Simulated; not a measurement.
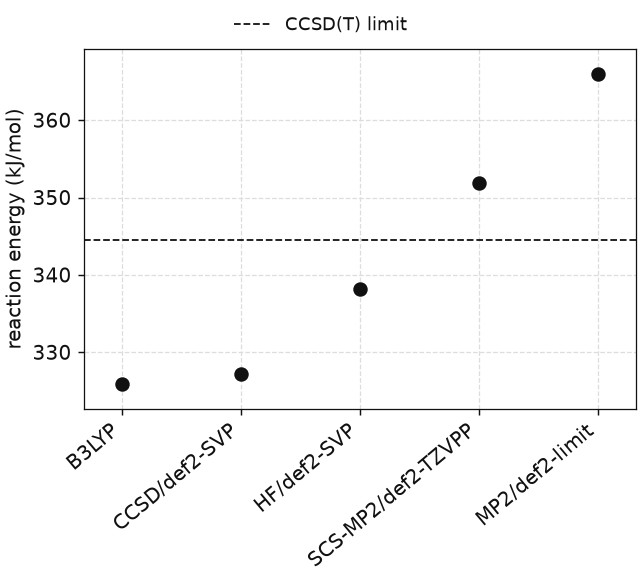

Electronic reaction energy of InSiH₄OBr ([SiH3][O][InH][Br]) → InH₂OBr ([OH][InH][Br]) + SiH₂ ([SiH2]) [singlet] (SMILES in brackets) at several levels (functionals in def2-TZVPP unless a basis is named), isolated molecules at PBE0-D4 triple-zeta geometries, minima by their frequencies, no zero-point or thermal terms. The line is frozen-core CCSD(T) at the basis limit (MP2 extrapolated from triple and quadruple zeta, plus CCSD(T) less MP2 in a smaller set). The distance of CCSD/def2-SVP, HF/def2-SVP and SCS-MP2/def2-TZVPP to the limit includes basis error. Core potentials past Kr. The limit lies 5.9 kJ/mol from CCSD(T)/def2-TZVPP, so the line itself is uncertain by a part of that.

**What do zero-point energy and temperature add?**

Zero-point change −11.5 kJ/mol; at 298.15 K and 1 bar the CCSD(T) limit plus thermal terms gives an enthalpy of reaction of 336.6 and a free energy of 294.7 kJ/mol (harmonic PBE0-D4 modes, ideal gas).

**Give the values.**

```tsv
level	kJ/mol	less CCSD(T) limit
B3LYP	325.9	−18.5
CCSD/def2-SVP	327.2	−17.2
HF/def2-SVP	338.1	−6.3
SCS-MP2/def2-TZVPP	351.8	7.4
MP2/def2-limit	366.0	21.5
CCSD(T) limit	344.4	0.0
```

Caveats: no scalar relativity up to krypton; outer-core shells are correlated without core-valence functions, which makes the correlated values less sure; spin-orbit coupling is left out, and with In it can shift these values; one conformer of each flexible molecule.
